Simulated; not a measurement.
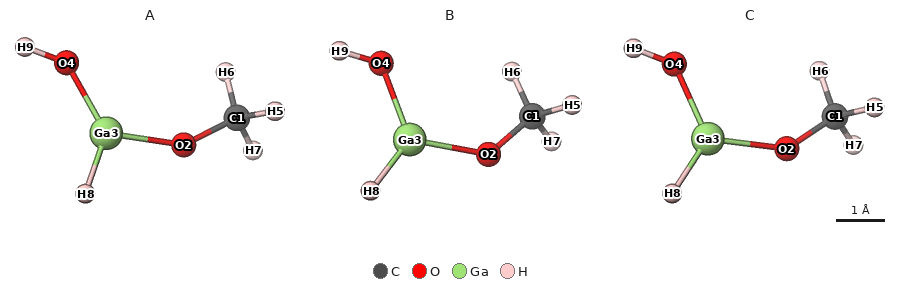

3 geometries from one relaxation of CH₅GaO₂, in shuffled order. Style: ball-and-stick. Shown at a tilt.

The run was meant to prepare an end point of a later path (torsion) calculation, from a guessed geometry; whether the relaxed structure still is that end point isn't judged here.

These are results of RHF/def2-SVP, not measurements. Set-up: no spin polarisation; force threshold 0.015 eV/Å; at most 40 steps.

Order the frames from highest to lowest energy.

Answer. A, C, B. They are steps 0, 2, 6, at +0.270 eV, +0.048 eV relative to the last. The largest moves after the best rigid fit, 0.34 Å, are those of O4 and H8. By element the largest moves are H 0.34 Å, O 0.33 Å, Ga 0.16 Å, C 0.10 Å. Among the contacts that change: Ga3–H8 1.505 → 1.553 Å, Ga3–O4 1.728 → 1.773 Å, O2–Ga3 1.724 → 1.760 Å, C1–O2 1.414 → 1.389 Å. Among the angles between lasting bonds that change: Ga3–O4–H9 135.7° → 120.9°, C1–O2–Ga3 145.6° → 131.0°, O2–Ga3–H8 106.5° → 120.9°. The energy falls by 0.270 eV in 6 geometry steps. Largest force component: 2.3 eV/Å at the start, 0.0056 eV/Å at the end. The run took roughly 20 core-seconds on a shared host.
